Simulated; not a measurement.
# Electrostatic potential of K/Au(111)

A slab of K/Au(111) between vacuum on both sides (PBE, 6 × 6 k-points in the plane). The curve is the electrostatic potential energy of an electron, averaged over planes parallel to the surface; zero is the Fermi level.

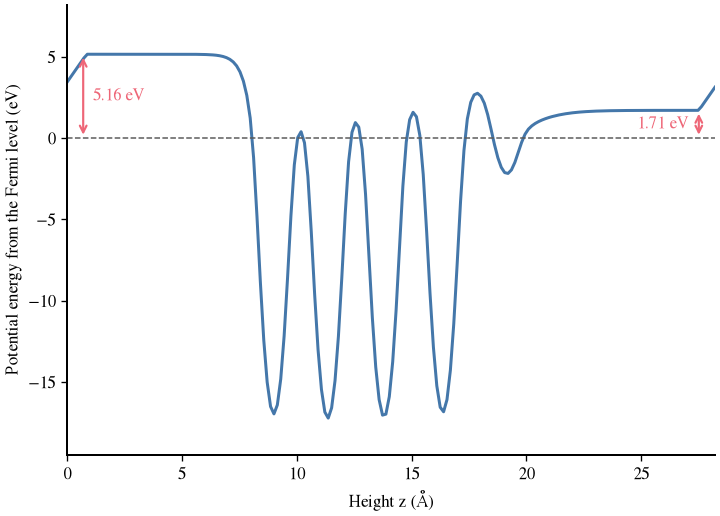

Away from the slab the potential is flat, and its height above the Fermi level is the work function: 1.71 eV on the upper face and 5.16 eV on the lower one. The difference of 3.45 eV is the step that the slab's dipole makes between its two sides. The kink at the cell's edge is the counter-step of the dipole correction. There is one K atom to 28.8 Å² of surface. K sits on the upper face alone, in fcc hollows; whether it would rather sit elsewhere isn't told here. The lower face is bare. Near the atoms the curve depends on how their cores are smoothed; only its flat parts count here. With so few layers the work function can still change by about a tenth of an eV as the slab grows.

Values given without a source come from calculations.

Cost of the run (relaxation of atoms and DOS, PBE, KAu16, 17 atoms, k-mesh 6×6×1, cutoff 420 eV): 2.1 min of wall time on 4 threads of Arm Neoverse V2, shared host.
